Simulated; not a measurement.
## TiS2 monolayer (1T): modes against uniaxial strain along the armchair direction, normal to a, with the width clamped

Aim: how do the optical modes of TiS2 monolayer (1T) shift and split under this strain?

Program: an electronic-structure code. Level of theory: DFT LDA, scalar-relativistic, plane waves, PAW; PAW set soft_1. Results are calculated unless marked as measured.

## 1. The structure

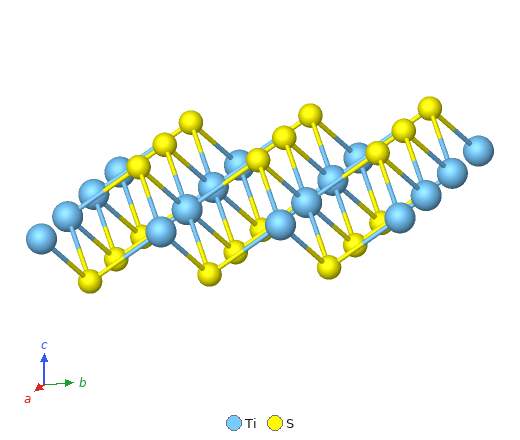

The cell as given, slightly off an axis (titanium blue, sulfur yellow). 3×3×1 cells are drawn. Some periodic images of atoms are drawn too.

The cell holds 3 atoms: 1 Ti and 2 S. Cell: a = 3.370 Å, b = 3.370 Å, c = 29.504 Å, α = 90.0°, β = 90.0°, γ = 120.0°. Vacuum lies along c. The height across the vacuum is the one that the program set for its solve, not the one typed.

## 2. Relaxation

Harmonic phonons are second derivatives at a point where the forces vanish, and they are wanted at zero stress, so atoms and cell are relaxed first. The program lengthens the typed cell of 20.0 Å along the normal to 29.5 Å, as its cut-off of the electrostatics needs, and moves no atom.

Contents of input.yaml:

```yaml
crystal:
  lattice:
    - [3.37, 0.0, 0.0]
    - [-1.685, 2.91851, 0.0]
    - [0.0, 0.0, 20.0]
  atoms:
    - { symbol: Ti, position: [0.0, 0.0, 0.5] }
    - { symbol: S, position: [0.333333, 0.666667, 0.5713] }
    - { symbol: S, position: [0.666667, 0.333333, 0.4287] }
  periodic: [true, true, false]
kpoints:
  mp_grid: { grid: [15, 15, 1] }
hamiltonian:
  xc: lda
  pseudopotentials: { kind: paw, paw: { folder: soft_1 }, xc_functional: pbe }
scf:
  occupations: { method: gaussian, width: 0.1 }
output:
  forces: true
  stress: true
  eigenvalues: true
  write_density: true
  write_potential: true
  elf: true
  volumetric_format: npy
relax:
  adjacent_minimum: "off"
  f_tol: 0.005
  max_steps: 80
  cell: { stress_2d_tol: 0.02 }
```

Launch:

```
$ dft run input.yaml --threads 4 --pin off --max-ram 16384MiB --backend cpu --events-out ev --progress --plain --runs-dir out
```

Numbers of over 12 decimals in the logs are rounded to 6 here.

The log of the run:

```text
Warning: crystal.periodic: the lattice vector that does not repeat stood 0.000° off the slab's normal, 20.000 Å along it as the deck builds it. The run solves the slab on a vector along the normal, 29.504 Å long, with every atom where it was (on the deck's vector they left 17.15 Å outside them, and the widest stretch free of ions among them is 1.43 Å). A fractional position that the run reports is one of the run's ce [...]
Warning: the atoms were moved onto the symmetric positions of the space group found under crystal.symmetry.tolerance 1.0e-5 (fractional; no operation is sought that the atoms, as they stand in a round, miss by more than twice it, and no atom is moved by as much as it), and the run uses the moved positions. Before a round's move an operation carried an atom to 3.37e-6 Å from where it should land, the largest such dist [...]
crystal.periodic: the lattice vector that does not repeat stood 0.000° off the slab's normal, 20.000 Å along it as the deck builds it. The run solves the slab on a vector along the normal, 29.504 Å long, with every atom where it was (on the deck's vector they left 17.15 Å outside them, and the widest stretch free of ions among them is 1.43 Å). A fractional position that the run reports is one of the run's cell, which [...]
Engine: dft, aarch64-unknown-linux-gnu
Pseudopotentials: kind: paw
Pseudopotential: Ti, paw, valence charge 12, recommended cutoff 420 eV (normal), soft_1/Ti.paw
Pseudopotential: S, paw, valence charge 6, recommended cutoff 420 eV (normal), soft_1/S.paw
Functional definition: SPW92
  exchange = slater_x
  correlation = pw_c
Crystal: 3 atoms, lattice volume = 290.183 Å³
Basis set: ecut = 420 eV, 5727 PW (Γ)
Bands: 16, of which v1, the nominal top of the filled ones, is band 12 counted from 1 (11 counted from 0)
Symmetry: 12 space group operations
Space group: P-3m1 (ITA 164), of the structure as read, at distance tolerance 6.6e-5 Å
k-points: 27 of 225
Non-local potential: Ti, projectors of the file, l = 0: 3, l = 1: 2, l = 2: 3, l = 3: 1
Non-local potential: S, projectors of the file, l = 0: 2, l = 1: 2, l = 2: 1
PAW form: soft (Blöchl's): semilocal exchange-correlation on the pseudo side does not see the compensation charge
PAW frozen core: Ti, regenerated for the run's functional, and the local potential with it (the file was generated under x = pbe(κ = 0.804, μ = 0.219515), c = pbe(β = 0.066725))
PAW frozen core: S, regenerated for the run's functional, and the local potential with it (the file was generated under x = pbe(κ = 0.804, μ = 0.219515), c = pbe(β = 0.066725))
PAW one-centre angular grid: Ti, 590 points (default); XC on 64 Gauss nodes
PAW one-centre angular grid: S, 110 points (default); XC on 64 Gauss nodes
Initial density: superposition of atomic densities (neutral atoms: chi_scale 0, normalization atom)
Initial wavefunctions: pseudopotential atomic-orbital guess
Functional: x = slater, c = lda
SCF iter   1: F=—  HF=-4194.229451 eV  |F-HF|=—  |Δ(HF+E_count)|=         —  Δρ=3.04e-2  dr2=3.40e0  ethr=3.10e-3  ⟨swp⟩=16.3  Hψ=4518  notcnv=0
preconditioner: auto → none  [insulator: Δε(μ)=0.737 eV  Ē_g=7.754 eV  σ=0.100 eV  W_gap=1.00  n_scr=16 (ndim 8)  ℏωp=8.7 eV  f_vac=0.762  D(μ)=0.00/eV (n_scr^D=0)  ε∞_Penn≈2.3]
SCF iter   2: F=—  HF=-4194.423650 eV  |F-HF|=—  |Δ(HF+E_count)|=   1.94e-1  Δρ=4.97e-2  dr2=1.30e1  ethr=3.10e-3  ⟨swp⟩=5.1  Hψ=1539  notcnv=0  recentre
preconditioner: auto → LDOS  [metal: Δε(μ)=0.028 eV  Ē_g=6.052 eV  σ=0.100 eV  W_gap=0.16  n_scr=16 (ndim 8)  ℏωp=8.7 eV  f_vac=0.768  D(μ)=2.52/eV (n_scr^D=10)  β→1.0]
SCF iter   3: F=—  HF=-4193.503910 eV  |F-HF|=—  |Δ(HF+E_count)|=   9.20e-1  Δρ=1.60e-2  dr2=9.36e-1  ethr=3.10e-3  ⟨swp⟩=4.7  Hψ=1365  notcnv=0
SCF iter   4: F=—  HF=-4193.288859 eV  |F-HF|=—  |Δ(HF+E_count)|=   2.15e-1  Δρ=2.46e-3  dr2=1.79e-2  ethr=3.10e-3  ⟨swp⟩=3.2  Hψ=940  notcnv=0
SCF iter   5: F=—  HF=-4193.287918 eV  |F-HF|=—  |Δ(HF+E_count)|=   9.41e-4  Δρ=6.47e-4  dr2=8.08e-4  ethr=7.44e-5  ⟨swp⟩=3.3  Hψ=1041  notcnv=0
SCF iter   6: F=—  HF=-4193.287755 eV  |F-HF|=—  |Δ(HF+E_count)|=   1.63e-4  Δρ=1.74e-4  dr2=4.92e-5  ethr=3.37e-6  ⟨swp⟩=3.7  Hψ=1050  notcnv=0
SCF iter   7: F=—  HF=-4193.287693 eV  |F-HF|=—  |Δ(HF+E_count)|=   6.17e-5  Δρ=2.02e-5  dr2=1.94e-6  ethr=2.05e-7  ⟨swp⟩=2.3  Hψ=776  notcnv=0
SCF iter   8: F=—  HF=-4193.287693 eV  |F-HF|=—  |Δ(HF+E_count)|=   1.24e-7  Δρ=8.02e-6  dr2=1.64e-7  ethr=8.06e-9  ⟨swp⟩=3.4  Hψ=877  notcnv=0
iter 9 did not close the SCF: its close was put off until two iterations running show no level that it waits for move by more than its bar (scf_convergence_deferred on its scf_iter line)
SCF iter   9: F=-4193.287693 eV  HF=-4193.287693 eV  |F-HF|=4.91e-11  |Δ(HF+E_count)|=   1.27e-8  Δρ=4.56e-7  dr2=4.63e-10  ethr=4.17e-10  ⟨swp⟩=18.9  Hψ=4906  notcnv=0
SCF iter  10: F=-4193.287693 eV  HF=-4193.287693 eV  |F-HF|=1.82e-12  |Δ(HF+E_count)|=  1.98e-10  Δρ=9.28e-8  dr2=2.75e-11  ethr=1.93e-12  ⟨swp⟩=7.7  Hψ=2841  notcnv=0
SCF 1 converged in 10 iterations: F = -4193.287693 eV  dr2 = 2.75e-11
  greatest PAW one-centre occupation: 0.998 electrons in one spin orbital (limit 2), on the Ti atom at site 0 (counted from 0), in its partial waves of l = 0
relax step   1: F+E_penalty+E_count = -4193.28769292 eV  Δ(F+E_penalty+E_count) = +0.000e0 eV  max|allowed force component| = 4.060e-1 eV/Å  Δτ_max = 0.0000 Å  P = -2.357 N/m  Ω = 290.183 Å³  fix = [c, alpha, beta]  reactions: c -0.000 N/m  (10 SCF iters, dr2 threshold 1.00e-7 eV, accepted)
Crystal: 3 atoms, lattice volume = 284.837 Å³
Basis set: ecut = 420 eV, 5643 PW (Γ)
Initial density: handed on by an earlier stage of this run
Initial wavefunctions: those handed on with the density
iter 1 solved again at ethr=1.07e-4 eV; its pass at ethr=3.10e-3 eV (dr2=2.56e-2 eV) is discarded
SCF iter   1: F=—  HF=-4193.316436 eV  |F-HF|=—  |Δ(HF+E_count)|=         —  Δρ=1.71e-3  dr2=2.82e-2  ethr=1.07e-4  ⟨swp⟩=2.0  Hψ=4349  notcnv=0
preconditioner: auto → LDOS  [insulator: Δε(μ)=0.179 eV  Ē_g=7.067 eV  σ=0.100 eV  W_gap=0.70  n_scr=16 (ndim 8)  ℏωp=8.8 eV  f_vac=0.771  D(μ)=0.42/eV (n_scr^D=4)  ε∞_Penn≈2.6  β→1.0]
SCF iter   2: F=—  HF=-4193.333097 eV  |F-HF|=—  |Δ(HF+E_count)|=   1.67e-2  Δρ=4.30e-3  dr2=1.55e-1  ethr=1.07e-4  ⟨swp⟩=3.6  Hψ=1000  notcnv=0  recentre
SCF iter   3: F=—  HF=-4193.312370 eV  |F-HF|=—  |Δ(HF+E_count)|=   2.07e-2  Δρ=4.63e-4  dr2=1.50e-3  ethr=1.07e-4  ⟨swp⟩=3.1  Hψ=906  notcnv=0
SCF iter   4: F=—  HF=-4193.312453 eV  |F-HF|=—  |Δ(HF+E_count)|=   8.30e-5  Δρ=1.12e-4  dr2=3.09e-5  ethr=6.25e-6  ⟨swp⟩=2.8  Hψ=941  notcnv=0
SCF iter   5: F=—  HF=-4193.312362 eV  |F-HF|=—  |Δ(HF+E_count)|=   9.13e-5  Δρ=5.04e-5  dr2=6.11e-6  ethr=1.29e-7  ⟨swp⟩=2.8  Hψ=773  notcnv=0
SCF iter   6: F=—  HF=-4193.312362 eV  |F-HF|=—  |Δ(HF+E_count)|=   4.57e-7  Δρ=8.25e-6  dr2=7.75e-7  ethr=2.54e-8  ⟨swp⟩=3.5  Hψ=889  notcnv=0
SCF iter   7: F=-4193.312362 eV  HF=-4193.312362 eV  |F-HF|=1.09e-7  |Δ(HF+E_count)|=   8.76e-8  Δρ=4.52e-6  dr2=1.19e-7  ethr=1.25e-9  ⟨swp⟩=19.3  Hψ=4953  notcnv=0
SCF 2 converged in 7 iterations: F = -4193.312362 eV  dr2 = 1.19e-7
relax step   2: F+E_penalty+E_count = -4193.31236205 eV  Δ(F+E_penalty+E_count) = -2.467e-2 eV  max|allowed force component| = 7.816e-4 eV/Å  Δτ_max = 0.0190 Å  P = -0.533 N/m  Ω = 284.837 Å³  energy of the carried Pulay correction = +2.669e-4 eV  fix = [c, alpha, beta]  reactions: c -0.000 N/m  (7 SCF iters, dr2 threshold 3.00e-7 eV, accepted)
Crystal: 3 atoms, lattice volume = 281.466 Å³
Basis set: ecut = 420 eV, 5583 PW (Γ)
iter 1 solved again at ethr=5.72e-6 eV; its pass at ethr=3.10e-3 eV (dr2=1.37e-3 eV) is discarded
SCF iter   1: F=—  HF=-4193.314591 eV  |F-HF|=—  |Δ(HF+E_count)|=         —  Δρ=4.24e-4  dr2=1.58e-3  ethr=5.72e-6  ⟨swp⟩=3.3  Hψ=4508  notcnv=0
preconditioner: auto → LDOS  [insulator: Δε(μ)=0.125 eV  Ē_g=7.142 eV  σ=0.100 eV  W_gap=0.58  n_scr=16 (ndim 8)  ℏωp=8.9 eV  f_vac=0.771  D(μ)=0.53/eV (n_scr^D=4)  ε∞_Penn≈2.5  β→1.0]
SCF iter   2: F=—  HF=-4193.315073 eV  |F-HF|=—  |Δ(HF+E_count)|=   4.83e-4  Δρ=7.04e-4  dr2=5.26e-3  ethr=5.72e-6  ⟨swp⟩=3.7  Hψ=841  notcnv=0  recentre
SCF iter   3: F=—  HF=-4193.314338 eV  |F-HF|=—  |Δ(HF+E_count)|=   7.35e-4  Δρ=1.78e-4  dr2=2.31e-4  ethr=5.72e-6  ⟨swp⟩=3.1  Hψ=741  notcnv=0
SCF iter   4: F=—  HF=-4193.314222 eV  |F-HF|=—  |Δ(HF+E_count)|=   1.16e-4  Δρ=4.98e-5  dr2=7.94e-6  ethr=9.61e-7  ⟨swp⟩=2.6  Hψ=675  notcnv=0
iter 5 did not close the SCF: its close was put off until two iterations running show no level that it waits for move by more than its bar (scf_convergence_deferred on its scf_iter line)
SCF iter   5: F=-4193.314221 eV  HF=-4193.314221 eV  |F-HF|=3.46e-8  |Δ(HF+E_count)|=   1.56e-6  Δρ=1.13e-5  dr2=2.18e-7  ethr=1.25e-9  ⟨swp⟩=18.7  Hψ=5626  notcnv=0
SCF iter   6: F=-4193.314221 eV  HF=-4193.314221 eV  |F-HF|=4.82e-8  |Δ(HF+E_count)|=   4.64e-8  Δρ=5.06e-6  dr2=6.69e-8  ethr=9.08e-10  ⟨swp⟩=12.0  Hψ=4102  notcnv=0
SCF 3 converged in 6 iterations: F = -4193.314221 eV  dr2 = 6.69e-8
relax step   3: F+E_penalty+E_count = -4193.31422064 eV  Δ(F+E_penalty+E_count) = -1.859e-3 eV  max|allowed force component| = 3.577e-3 eV/Å  Δτ_max = 0.0088 Å  P = +0.048 N/m  Ω = 281.466 Å³  energy of the carried Pulay correction = +4.378e-4 eV  fix = [c, alpha, beta]  reactions: c +0.000 N/m  (6 SCF iters, dr2 threshold 3.00e-7 eV, accepted)
[...]
relax step   4: F+E_penalty+E_count = -4193.31422518 eV  Δ(F+E_penalty+E_count) = -4.543e-6 eV  max|allowed force component| = 1.418e-4 eV/Å  Δτ_max = 0.0011 Å  P = +0.001 N/m  Ω = 281.790 Å³  energy of the carried Pulay correction = +4.212e-4 eV  fix = [c, alpha, beta]  reactions: c +0.000 N/m  (5 SCF iters, dr2 threshold 3.55e-9 eV, accepted)
Initial wavefunctions: pseudopotential atomic-orbital guess (no wavefunctions were taken with the density)
iter 1 solved again at ethr=1.80e-7 eV; its pass at ethr=3.10e-3 eV (dr2=4.33e-5 eV) is discarded
SCF iter   1: F=—  HF=-4193.313904 eV  |F-HF|=—  |Δ(HF+E_count)|=         —  Δρ=1.75e-5  dr2=9.62e-8  ethr=1.80e-7  ⟨swp⟩=6.4  Hψ=6401  notcnv=0
preconditioner: auto → LDOS  [insulator: Δε(μ)=0.133 eV  Ē_g=7.144 eV  σ=0.100 eV  W_gap=0.60  n_scr=16 (ndim 8)  ℏωp=8.8 eV  f_vac=0.771  D(μ)=0.51/eV (n_scr^D=4)  ε∞_Penn≈2.5  β→1.0]
SCF iter   2: F=—  HF=-4193.313814 eV  |F-HF|=—  |Δ(HF+E_count)|=   9.04e-5  Δρ=3.25e-6  dr2=4.27e-8  ethr=4.01e-10  ⟨swp⟩=4.3  Hψ=1193  notcnv=0
SCF iter   3: F=—  HF=-4193.313814 eV  |F-HF|=—  |Δ(HF+E_count)|=   6.23e-9  Δρ=2.55e-6  dr2=2.34e-8  ethr=1.78e-10  ⟨swp⟩=3.6  Hψ=1045  notcnv=0
SCF iter   4: F=—  HF=-4193.313814 eV  |F-HF|=—  |Δ(HF+E_count)|=   5.24e-9  Δρ=9.14e-7  dr2=3.91e-9  ethr=9.76e-11  ⟨swp⟩=2.9  Hψ=698  notcnv=0
SCF iter   5: F=—  HF=-4193.313814 eV  |F-HF|=—  |Δ(HF+E_count)|=   1.22e-9  Δρ=2.20e-7  dr2=1.96e-10  ethr=1.63e-11  ⟨swp⟩=3.6  Hψ=953  notcnv=0
SCF iter   6: F=—  HF=-4193.313814 eV  |F-HF|=—  |Δ(HF+E_count)|=  7.09e-11  Δρ=4.43e-8  dr2=6.86e-12  ethr=1.00e-12  ⟨swp⟩=3.7  Hψ=912  notcnv=0
SCF iter   7: F=-4193.313814 eV  HF=-4193.313814 eV  |F-HF|=1.73e-11  |Δ(HF+E_count)|=  1.46e-11  Δρ=5.48e-9  dr2=1.14e-13  ethr=1.00e-12  ⟨swp⟩=13.1  Hψ=3112  notcnv=0
SCF 5 converged in 7 iterations: F = -4193.313814 eV  dr2 = 1.14e-13
relax step   5: F+E_penalty+E_count = -4193.31381371 eV  Δ(F+E_penalty+E_count) = +4.115e-4 eV  max|allowed force component| = 8.914e-5 eV/Å  Δτ_max = 0.0000 Å  P = +0.000 N/m  Ω = 281.790 Å³  fix = [c, alpha, beta]  reactions: c +0.000 N/m  stress off target by 3.15e-4 N/m on what of the cell is left free  SCF on the basis re-selected at this cell (its energy is not comparable with the rows above)  (7 SCF iters)
basis re-selected at this cell: Δ(F+E_penalty+E_count) = +4.115e-4 eV, ΔP = -0.000 N/m vs the last step (what re-selecting the basis moved, of the pressure what is left beyond the Pulay correction that the steps carried, after the strain that the cell walked since its last selection, with what the two solves' SCF thresholds leave and, on support functions, any second-order correction that the steps lacked; it is no m [...]
WARN: The output density's exchange-correlation potential varies sharply where the density is thin. Do not read a vacuum level from v_tot or v_xc, or from such a field of the output density. On a cell that repeats whose density bears no net charge and no dipole along the vacuum's axis use v_es (v_loc + v_h of the components); under efield.dipole_correction with no amplitude use v_es + v_field, which holds any externa [...]
SCF converged after 7 iterations
Free energy (F): -4193.313814 eV
Harris-Foulkes:  -4193.313814 eV  (|F-HF|=1.73e-11)
Internal energy: -4193.311259 eV  (E = F + TS)
E sigma→0 (E₀):  -4193.312536 eV
Entropy (-TS):   -0.002555 eV (-0.852 meV/atom)
Fermi energy:    -5.959725 eV
--- Per-component energies (eV) ---
  E_band       = -540.703087
  E_kinetic    = 492.975862
  E_local      = -34457.342499  (includes V_loc(G=0)·N_el)
  E_nonlocal   = 135.014586
  E_hartree    = 16897.044015
  E_xc         = -292.281270
  E_vxc        = -311.875290  (∫ρ·V_xc dr)
  E_paw        = -2146.626746  (= ΣΔE_a)
  E_vpaw       = -193.563732  (= ΣTr[D̂ρ^β])
  E_aug_tail   = -0.000077  (compensation charges beyond the density's cutoff)
  E_ewald      = 15177.272524
  E_core_change = 0.632346  (= ΣΔE_core)
  E_smearing   = -0.002555  (= −TS)
  E_closure    = 0.000000  (closes the sum)
  Σ components = -4193.313814   (vs F -4193.313814, Δ=0.00e0)
--- Forces (eV/Å), atoms counted from 1 ---
  atom   1  Ti     0.00000000     0.00000000     0.00000000
  atom   2  S      0.00000000     0.00000000    -0.00008914
  atom   3  S     -0.00000000    -0.00000000     0.00008914
  max |Σ_I F_I| component: 1.85e-17 eV/Å
--- 2D stress c σ (N/m, compression-positive) ---
        0.000315       0.000000      -0.000000
        0.000000       0.000315       0.000000
       -0.000000       0.000000       0.000000
  P = ½ c Tr σ = 0.0003 N/m
--- Band table (eV; the first three rows and the last of 27) ---
  k-point 0: bands = [... 8 lower, -8.6705, -7.4644, -5.6743, -5.6743, -5.4228, -5.4228, -4.8465, -1.9609]
  k-point 1: bands = [... 8 lower, -8.6489, -7.2841, -6.2754, -6.0594, -5.2350, -5.0483, -4.7006, -2.1948]
  k-point 2: bands = [... 8 lower, -8.5941, -7.2129, -6.9970, -6.5044, -5.2687, -4.6431, -4.4290, -2.6179]
  k-point 26: bands = [... 8 lower, -10.1153, -8.6836, -8.3777, -8.3777, -4.6220, -4.1498, -4.1498, -2.4061]
--- Relaxed structure (4 steps of the walk, 4 accepted, 1 SCFs on fresh bases) ---
  F+E_penalty+E_count = -4193.31381371 eV   max|allowed force component| = 8.914e-5 eV/Å   (the final SCF, on the basis selected at the relaxed cell)
  cell:  # Å, volume = 281.7904 Å³
    - [3.320911, 0.0, 0]
    - [-1.660456, 2.875994, 0]
    - [0, 0, 29.504]
  atoms:
    - { symbol: Ti, position: [0, 0, 0.338937] }
    - { symbol: S, position: [0.333333, 0.666667, 0.386889] }
    - { symbol: S, position: [0.666667, 0.333333, 0.290985] }
```

Run time: 15 s. Hardware: 4 threads of Arm Neoverse V1, shared host; peak memory 0.57 GiB.

The steps of the relaxation:

```
step  energy less that of the first step (eV)  largest force component (eV/Å)  volume (Å³)
   1                                   0.0000                          0.4060       290.18
   2                                  -0.0247                          0.0008       284.84
   3                                  -0.0265                          0.0036       281.47
   4                                  -0.0265                          0.0001       281.79
  5*                                  -0.0261                          0.0001       281.79
```

Relaxation steps marked * repeat the geometry before them on a plane-wave basis chosen anew for their cell, so energy and pressure can jump there.

The run keeps the 12 symmetry operations that it works with, so distortions that break them were not tested.

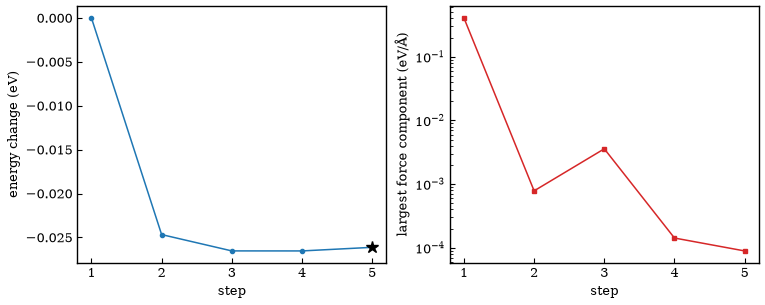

Energy and largest force along the relaxation. Stars mark steps on a basis chosen anew.

| cell as run | before | after | change |
| --- | --- | --- | --- |
| a (Å) | 3.370 | 3.321 | -1.5 % |
| b (Å) | 3.370 | 3.321 | -1.5 % |

The atoms that moved most (Å, along periodic axes as changes of fractional coordinates times the final cell, across vacuum about the mean position):

| atom | dx | dy | dz | length |
| --- | --- | --- | --- | --- |
| S2 | 0.000 | 0.000 | -0.011 | 0.011 |
| S3 | 0.000 | 0.000 | 0.011 | 0.011 |

Final coordinates:

```
Ti S
1.0
     3.32091    0.00000    0.00000
    -1.66046    2.87599    0.00000
     0.00000    0.00000   29.50400
Ti S
1 2
Direct
  0.00000 0.00000 0.33894
  0.33333 0.66667 0.38689
  0.66667 0.33333 0.29099
```

Numbers from this step:

```
gap on the k-mesh : 0 eV
area per atom     : 3.184 Å²
```

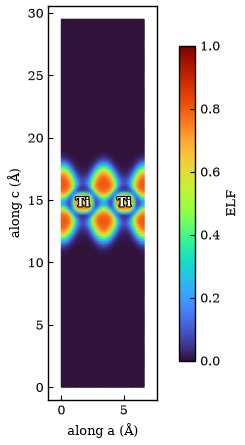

ELF in the ac plane at fractional y = 0.000, with atoms of Ti within 0.2 Å of it. It is the smooth field of the valence electrons, not physical close to the nuclei. The map starts off the cell's origin, so that atoms lie inside it.

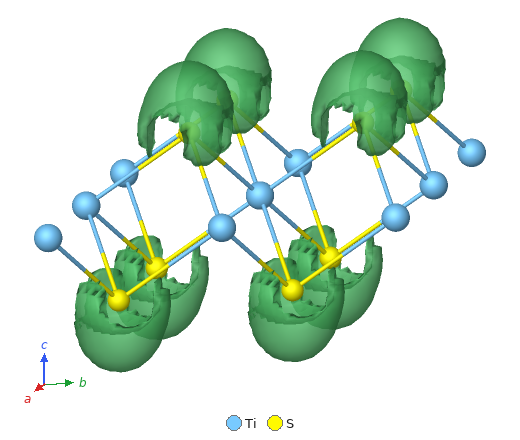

Surface of ELF = 0.85. 2×2×1 cells are drawn.

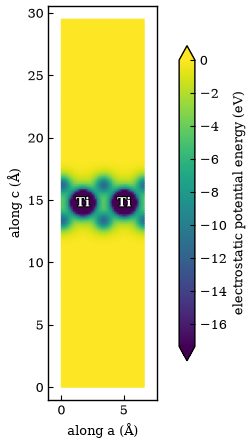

Electrostatic potential energy in the ac plane at fractional y = 0.000, with atoms of Ti within 0.2 Å of it. With pseudopotentials it is smooth inside the atoms' cores, unlike the true potential. The map starts off the cell's origin, so that atoms lie inside it.

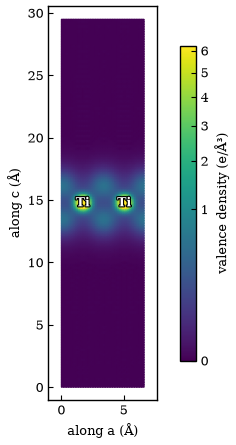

Valence density in the ac plane at fractional y = 0.000, with atoms of Ti within 0.2 Å of it. It is the smooth field of the valence electrons, not physical close to the nuclei. The map starts off the cell's origin, so that atoms lie inside it. The colour scale is stretched toward low values.

The cell shrank by 1.5 % in its periodic edges. From the first step to the last the energy fell by 0.026 eV, across changes of basis, and the largest move was 0.011 Å (S2 and 1 other atom alike).

## 3. Tight relaxation

Phonons need small forces and stress, so the relaxation is finished with tight tolerances on 15×15×1 k points.

Contents of input.yaml:

```yaml
crystal:
  lattice:
    - [3.3209114587, 0.0, 0.0]
    - [-1.6604557294, 2.875993687, 0.0]
    - [0.0, 0.0, 29.504]
  atoms:
    - { symbol: Ti, position: [0.0, 0.0, 0.3389370933] }
    - { symbol: S, position: [0.3333333333, 0.6666666667, 0.3868888153] }
    - { symbol: S, position: [0.6666666667, 0.3333333333, 0.2909853713] }
  periodic: [true, true, false]
kpoints:
  mp_grid: { grid: [15, 15, 1] }
hamiltonian:
  xc: lda
  pseudopotentials: { kind: paw, paw: { folder: soft_1 }, xc_functional: pbe }
scf:
  occupations: { method: methfessel_paxton, width: 0.2 }
output:
  forces: true
  stress: true
  eigenvalues: true
relax:
  adjacent_minimum: "off"
  f_tol: 0.001
  max_steps: 60
  cell: { stress_2d_tol: 0.002 }
```

The log of the run:

```text
[...]
Crystal: 3 atoms, lattice volume = 281.790 Å³
Basis set: ecut = 420 eV, 5583 PW (Γ)
Bands: 16, of which v1, the nominal top of the filled ones, is band 12 counted from 1 (11 counted from 0)
Symmetry: 12 space group operations
[...]
k-points: 27 of 225
[...]
--- Relaxed structure (4 steps of the walk, 4 accepted, 1 SCFs on fresh bases) ---
[...]
cell:  # Å, volume = 281.6526 Å³
    - [3.320100, 2.886050399816416e-11, 0]
    - [-1.660050, 2.875291, 0]
    - [0, 0, 29.504]
  atoms:
    - { symbol: Ti, position: [0, 0, 0.338937] }
    - { symbol: S, position: [0.333333, 0.666667, 0.386907] }
    - { symbol: S, position: [0.666667, 0.333333, 0.290967] }
[key lines of the parts left out:]
SCF converged after 8 iterations
Free energy (F): -4193.312215 eV
Fermi energy:    -5.946869 eV
P = ½ c Tr σ = 0.0000 N/m
```

Elapsed: 13 s, on 4 threads; peak memory 0.57 GiB; 49 s of CPU time.

Little changed from the start: no atom moved by 0.005 Å and no cell edge by 0.1 %.

This step gave:

```yaml
area_per_atom: 3.182 Å²
```

The largest force component left is 0.0062 meV/Å, within the tolerances set.

(Continued in part 2 of 2.)

[Logs are printed without paths, hosts, clocks, repeated set-up lines and the standing remarks that a program may print on its own settings, such as how far it seeks lower states.]

[Hosts, paths, dates, database ids (printed as entryN), source tags and the programs' standing remarks are cut or masked in the printed files.]
